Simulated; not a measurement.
# Nudged elastic band, with input and output: CH₅BS

- system: CH₅BS, SMILES CBS
- method: RKS PBE/6-31G

One setting was made poor on purpose. It belongs to a series of runs on one base structure; here: band between the two ends. Figures and captions count atoms from 1; the log counts them from 0 in places.

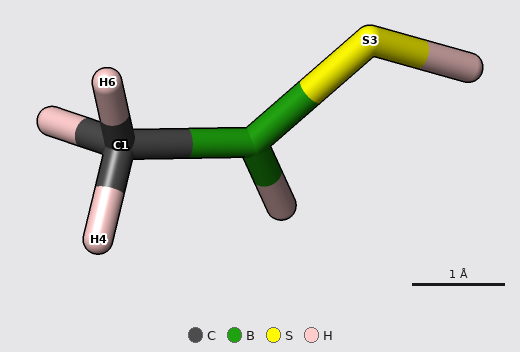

The input geometry (stick view, seen at an oblique angle; atoms are numbered from 1 in the order of the input). Bond lengths as drawn: B–C 1.56 Å, B–H 1.20 Å, B–S 1.84 Å, C–H 1.10 to 1.11 Å and H–S 1.39 Å.

Key numbers

| quantity | value |
| --- | --- |
| outcome | converged |
| highest image above the start | 0.044 eV |
| highest image above the end | 0.044 eV |
| hardware | 1 thread of Arm Neoverse V2, 24 GiB of memory available, shared host |
| wall time | 51 s |
| peak memory | 0.089 GiB |

Remarks

A deliberately poor setting: straight start. Whether the highest image is a saddle point, and of what order, was not checked.

Input file
```yaml
crystal:
  periodic: [false, false, false]
  atoms:
    - { symbol: C, position_ang: [-0.63545, 0.86827, -0.272554] }
    - { symbol: B, position_ang: [0.338988, -0.35032, -0.17145] }
    - { symbol: S, position_ang: [0.580342, -1.190465, 1.444235] }
    - { symbol: H, position_ang: [-1.414457, 0.65936, -1.032766] }
    - { symbol: H, position_ang: [-0.084947, 1.752556, -0.651548] }
    - { symbol: H, position_ang: [-1.135344, 1.148288, 0.669488] }
    - { symbol: H, position_ang: [0.951881, -0.774449, -1.1154] }
    - { symbol: H, position_ang: [1.491186, -2.170341, 1.074295] }
basis:
  gaussian: { orbitals: "6-31G" }
hamiltonian:
  xc: pbe
neb:
  order_check: false
  images: 7
  f_tol: 0.05
  max_iterations: 60
  initial_path: linear
  final_atoms:
    - { symbol: C, position_ang: [-0.58232337, 0.90054085, -0.28910431] }
    - { symbol: B, position_ang: [0.10382318, -0.49153645, -0.09873755] }
    - { symbol: S, position_ang: [1.38967937, -0.7041957, 1.19690136] }
    - { symbol: H, position_ang: [-0.44106016, 1.24555546, -1.33289781] }
    - { symbol: H, position_ang: [-0.23021869, 1.69379, 0.39100813] }
    - { symbol: H, position_ang: [-1.67833759, 0.7926321, -0.16165006] }
    - { symbol: H, position_ang: [-0.17262778, -1.45063579, -0.77065829] }
    - { symbol: H, position_ang: [1.70326403, -2.04325147, 1.00943852] }
```

Launch command:
```bash
dft run input.yaml --threads 1 --pin off --max-ram 2048MiB --backend cpu --events-out ev --progress --plain --runs-dir out
```

Output
```
Engine: dft, aarch64-unknown-linux-gnu
Functional definition: PBE
  parameter kappa = 0.804
  parameter beta = 0.06672455060314922
  exchange = pbe_x(kappa = kappa, mu = beta*pi^2/3)
  correlation = pbe_c(beta = beta)
591 factors; integrals over basis functions are off by at most 2.0e-4 eV
mean field evaluation 1: about -12616.6539 eV, gradient 4.5e1 eV
mean field evaluation 2: about -12610.8325 eV, gradient 6.1e1 eV
mean field evaluation 4: about -12621.7900 eV, gradient 4.2e0 eV
mean field evaluation 8: about -12621.8454 eV, gradient 8.6e-3 eV
mean field -12621.84542762 eV, -463.8442640710 hartree, gradient 1.4e-5 eV, S^2 0.000000; 0 other end points of the search recorded, 0 dependent functions left out
the calculation of the forces begins
reference -12621.84545323 eV, -463.8442650120 hartree; 16, 16 occupied and 25, 25 virtual orbitals, 591 factors
591 factors; integrals over basis functions are off by at most 2.1e-4 eV
mean field evaluation 16: about -12610.8490 eV, gradient 6.1e1 eV
mean field -12621.84540369 eV, -463.8442631916 hartree, gradient 1.5e-5 eV, S^2 0.000000; 0 other end points of the search recorded, 0 dependent functions left out
[... from here on the field's lines of each further geometry are left out, up to the last ...]
NEB iter   1: max|band force component| = 6.314e0 eV/Å  barrier→ = 1.9158 eV  barrier← = 1.9158 eV  Δτ_max = 0.1185 Å  (197 SCF iters)
NEB iter   2: max|band force component| = 1.343e0 eV/Å  barrier→ = 0.2230 eV  barrier← = 0.2230 eV  Δτ_max = 0.0581 Å  (169 SCF iters)
NEB iter   3: max|band force component| = 4.529e-1 eV/Å  barrier→ = 0.0630 eV  barrier← = 0.0630 eV  CI = image 4  Δτ_max = 0.0472 Å  (157 SCF iters)
NEB iter   4: max|band force component| = 2.341e-1 eV/Å  barrier→ = 0.0448 eV  barrier← = 0.0448 eV  CI = image 4  Δτ_max = 0.0276 Å  (155 SCF iters)
NEB iter   5: max|band force component| = 7.195e-2 eV/Å  barrier→ = 0.0443 eV  barrier← = 0.0443 eV  CI = image 4  Δτ_max = 0.0067 Å  (150 SCF iters)
the calculation of the forces begins
reference -12621.83996244 eV, -463.8440632294 hartree; 16, 16 occupied and 25, 25 virtual orbitals, 591 factors
591 factors; integrals over basis functions are off by at most 2.2e-4 eV
mean field -12621.80114997 eV, -463.8426368973 hartree, gradient 3.2e-5 eV, S^2 0.000000; 1 other end points of the search recorded, 0 dependent functions left out
the calculation of the forces begins
reference -12621.80117523 eV, -463.8426378257 hartree; 16, 16 occupied and 25, 25 virtual orbitals, 591 factors
NEB iter   6: max|band force component| = 1.401e-2 eV/Å  barrier→ = 0.0443 eV  barrier← = 0.0443 eV  CI = image 4  Δτ_max = 0.0000 Å  (285 SCF iters)
```

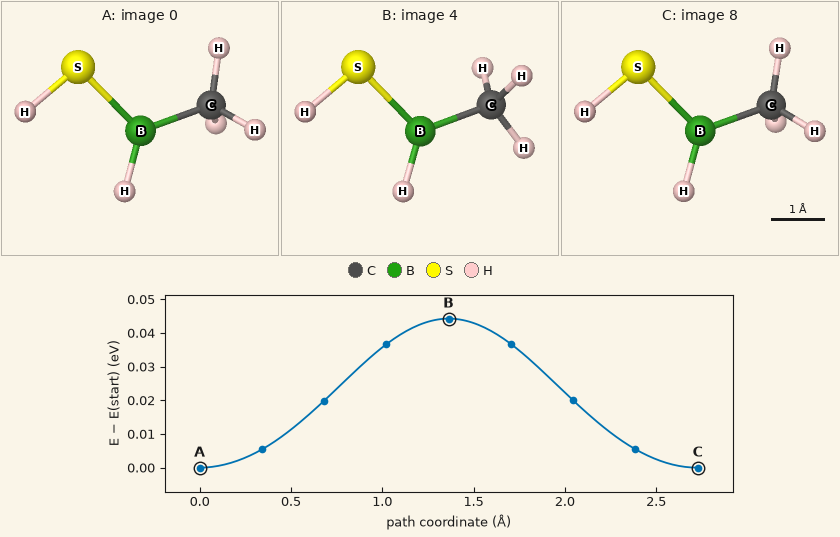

Images of the last band (counted from 0; ball-and-stick, seen at a tilt) above the energy along the path; the line is a cubic interpolation that uses the forces. The highest image is number 4, 0.044 eV above the start and 0.044 eV above the end (the climbing image); start and end have the same energy. The path is 2.73 Å long. The band converged in 6 iterations.

```
Total energy: -12621.80117523 eV, -463.8426378257 hartree
Atom 0 at    -0.763269     0.770780    -0.257639 Å, force     0.001381    -0.002380    -0.001022 eV/Å
Atom 1 at     0.232248    -0.439840    -0.187713 Å, force    -0.006539     0.004798    -0.001705 eV/Å
Atom 2 at     1.329876    -0.609194     1.281196 Å, force     0.001061    -0.002971    -0.002068 eV/Å
Atom 3 at    -1.365309     0.764280    -1.180679 Å, force     0.001833     0.001483     0.004488 eV/Å
Atom 4 at    -0.223797     1.736842    -0.206810 Å, force    -0.003020    -0.003343    -0.000136 eV/Å
Atom 5 at    -1.458000     0.769141     0.605057 Å, force     0.003093     0.000621    -0.003962 eV/Å
Atom 6 at     0.332049    -1.281565    -1.040509 Å, force     0.002338     0.000773     0.003676 eV/Å
Atom 7 at     2.008401    -1.767544     0.931397 Å, force    -0.000145     0.001018     0.000729 eV/Å
Dipole moment:    -0.053387    -0.066100    -0.160291 e Å
this run last wrote the band of iteration 6 to [file]
```

The last band as extended XYZ (Å, eV, eV/Å)
```
8
Properties=species:S:1:pos:R:3:forces:R:3 image=0 energy=-12621.84543
C    -0.6354    0.8683   -0.2726   -0.0028   0.0038  -0.0014
B     0.3390   -0.3503   -0.1714    0.0010  -0.0014   0.0030
S     0.5803   -1.1905    1.4442    0.0004  -0.0010  -0.0006
H    -1.4145    0.6594   -1.0328    0.0004  -0.0005   0.0004
H    -0.0849    1.7526   -0.6515   -0.0001  -0.0004  -0.0002
H    -1.1353    1.1483    0.6695    0.0012  -0.0009  -0.0004
H     0.9519   -0.7744   -1.1154    0.0004   0.0000  -0.0010
H     1.4912   -2.1703    1.0743   -0.0004   0.0004   0.0002
8
Properties=species:S:1:pos:R:3:forces:R:3 image=1 energy=-12621.84000
C    -0.6757    0.8384   -0.2722   -0.0036  -0.0089   0.0018
B     0.2995   -0.3819   -0.1851   -0.0015   0.0106  -0.0067
S     0.7493   -1.0673    1.4592   -0.0081  -0.0092   0.0032
H    -1.4028    0.7035   -1.0946   -0.0052  -0.0067   0.0109
H    -0.0871    1.7412   -0.5386   -0.0009  -0.0001  -0.0141
H    -1.2249    1.0625    0.6577    0.0099   0.0068   0.0026
H     0.7992   -0.8902   -1.1539    0.0133   0.0093   0.0037
H     1.6348   -2.0634    1.0720   -0.0039  -0.0018  -0.0015
8
Properties=species:S:1:pos:R:3:forces:R:3 image=2 energy=-12621.82553
C    -0.7114    0.8110   -0.2715   -0.0062  -0.0115   0.0033
B     0.2679   -0.4087   -0.1923   -0.0044   0.0119  -0.0102
S     0.9340   -0.9232    1.4426   -0.0138  -0.0156   0.0066
H    -1.3904    0.7349   -1.1386   -0.0095  -0.0110   0.0166
H    -0.1119    1.7333   -0.4255    0.0004  -0.0026  -0.0222
H    -1.3101    0.9721    0.6419    0.0167   0.0120   0.0052
H     0.6426   -1.0209   -1.1572    0.0220   0.0170   0.0014
H     1.7716   -1.9557    1.0449   -0.0051  -0.0002  -0.0008
8
Properties=species:S:1:pos:R:3:forces:R:3 image=3 energy=-12621.80875
C    -0.7403    0.7887   -0.2674   -0.0021  -0.0098   0.0012
B     0.2467   -0.4276   -0.1927   -0.0111   0.0090  -0.0116
S     1.1320   -0.7659    1.3850   -0.0095  -0.0143   0.0093
H    -1.3777    0.7527   -1.1664   -0.0075  -0.0079   0.0142
H    -0.1604    1.7335   -0.3151   -0.0003  -0.0021  -0.0171
H    -1.3886    0.8743    0.6240    0.0149   0.0098   0.0044
H     0.4850   -1.1556   -1.1197    0.0191   0.0132   0.0000
H     1.8955   -1.8573    0.9965   -0.0035   0.0022  -0.0004
8
Properties=species:S:1:pos:R:3:forces:R:3 image=4 energy=-12621.80115
C    -0.7633    0.7708   -0.2576    0.0014  -0.0024  -0.0010
B     0.2322   -0.4398   -0.1877   -0.0065   0.0048  -0.0017
S     1.3299   -0.6092    1.2812    0.0011  -0.0030  -0.0021
H    -1.3653    0.7643   -1.1807    0.0018   0.0015   0.0045
H    -0.2238    1.7368   -0.2068   -0.0030  -0.0033  -0.0001
H    -1.4580    0.7691    0.6051    0.0031   0.0006  -0.0040
H     0.3320   -1.2816   -1.0405    0.0023   0.0008   0.0037
H     2.0084   -1.7675    0.9314   -0.0001   0.0010   0.0007
8
Properties=species:S:1:pos:R:3:forces:R:3 image=5 energy=-12621.80868
C    -0.7828    0.7554   -0.2397    0.0081  -0.0017  -0.0053
B     0.2199   -0.4487   -0.1750   -0.0148   0.0062  -0.0094
S     1.5120   -0.4677    1.1355    0.0166   0.0061  -0.0080
H    -1.3475    0.7763   -1.1864    0.0150   0.0096  -0.0005
H    -0.2906    1.7353   -0.0985   -0.0042  -0.0053   0.0170
H    -1.5236    0.6646    0.5814   -0.0092  -0.0091  -0.0114
H     0.1883   -1.3884   -0.9246   -0.0095  -0.0091   0.0190
H     2.1165   -1.6839    0.8515   -0.0021   0.0034  -0.0013
8
Properties=species:S:1:pos:R:3:forces:R:3 image=6 energy=-12621.82544
C    -0.8018    0.7400   -0.2123    0.0111   0.0018  -0.0079
B     0.2061   -0.4571   -0.1517   -0.0162   0.0029  -0.0028
S     1.6650   -0.3496    0.9626    0.0160   0.0079  -0.0128
H    -1.3163    0.7927   -1.1877    0.0187   0.0113  -0.0022
H    -0.3523    1.7232    0.0115   -0.0053  -0.0051   0.0199
H    -1.5933    0.5717    0.5485   -0.0124  -0.0126  -0.0136
H     0.0647   -1.4744   -0.7773   -0.0115  -0.0095   0.0234
H     2.2201   -1.6037    0.7507   -0.0005   0.0034  -0.0039
8
Properties=species:S:1:pos:R:3:forces:R:3 image=7 energy=-12621.83994
C    -0.8224    0.7233   -0.1762    0.0083   0.0001  -0.0060
B     0.1910   -0.4670   -0.1138   -0.0131   0.0020   0.0004
S     1.7818   -0.2571    0.7812    0.0093   0.0043  -0.0079
H    -1.2642    0.8117   -1.1863    0.0120   0.0069  -0.0004
H    -0.4096    1.7020    0.1207   -0.0033  -0.0035   0.0113
H    -1.6715    0.4988    0.5030   -0.0092  -0.0066  -0.0086
H    -0.0299   -1.5406   -0.6090   -0.0043  -0.0047   0.0154
H     2.3169   -1.5281    0.6246    0.0004   0.0014  -0.0043
8
Properties=species:S:1:pos:R:3:forces:R:3 image=8 energy=-12621.84540
C    -0.8417    0.7076   -0.1388   -0.0062  -0.0032   0.0070
B     0.1753   -0.4778   -0.0641    0.0099  -0.0072  -0.0035
S     1.8606   -0.1914    0.6106   -0.0140  -0.0014  -0.0056
H    -1.1835    0.8394   -1.1849    0.0041   0.0015   0.0023
H    -0.4617    1.6753    0.2284   -0.0015  -0.0013  -0.0029
H    -1.7530    0.4492    0.4372    0.0039   0.0036  -0.0023
H    -0.0943   -1.5908   -0.4330    0.0045   0.0083   0.0047
H     2.3905   -1.4685    0.4888   -0.0007  -0.0002   0.0003
```
